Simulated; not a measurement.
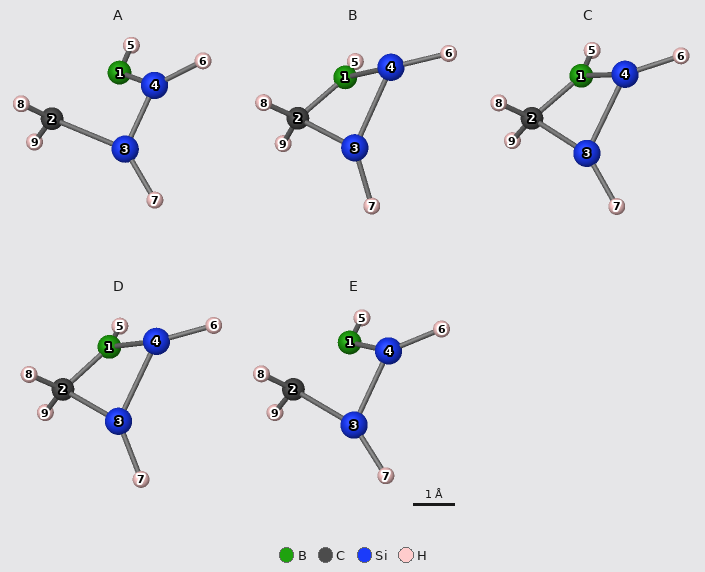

5 geometries from one relaxation of CH5BSi2, in shuffled order. A ball-and-stick model, seen at a tilt.



Level of theory: RKS PBE-D4/def2-SVP. Settings: force threshold 0.03 eV/Å; at most 250 steps.

**Put them in the order of the run, from the start to the converged end.**

A, E, C, D, B. They are steps 0, 1, 2, 3, 7, at +8.135 eV, +2.254 eV, +0.475 eV, +0.111 eV relative to the last. The energy falls by 8.135 eV in 6 accepted moves (7 points after the start). The largest force component goes from 17 to 0.023 eV/Å. The line search rejected the trial step at point 5 of the run, counted from 0. H7 moves most after the best rigid fit: 0.68 Å. By element the largest moves are H 0.68 Å, Si 0.57 Å, C 0.29 Å, B 0.27 Å. Among the contacts that change: B1–Si4 1.494 → 1.963 Å, Si3–Si4 1.748 → 2.194 Å, B1–C2 2.036 → 1.597 Å, C2–Si3 2.276 → 1.897 Å. New bonds form: B1–C2 (2.04 → 1.60 Å). Bond angles that change, for instance: B1–Si4–Si3 91.9° → 65.6°, C2–Si3–H7 141.3° → 121.3°, Si4–Si3–H7 125.5° → 139.7°.

Time and hardware: the run behind this (9 atoms in its input) took 33 s on 2 threads of AMD EPYC 7571. Launch command: `dft run in.yaml --threads 2 --pin off --events-out ev --progress --plain --max-ram 4352MiB`. The host was shared, and the program was a development build.
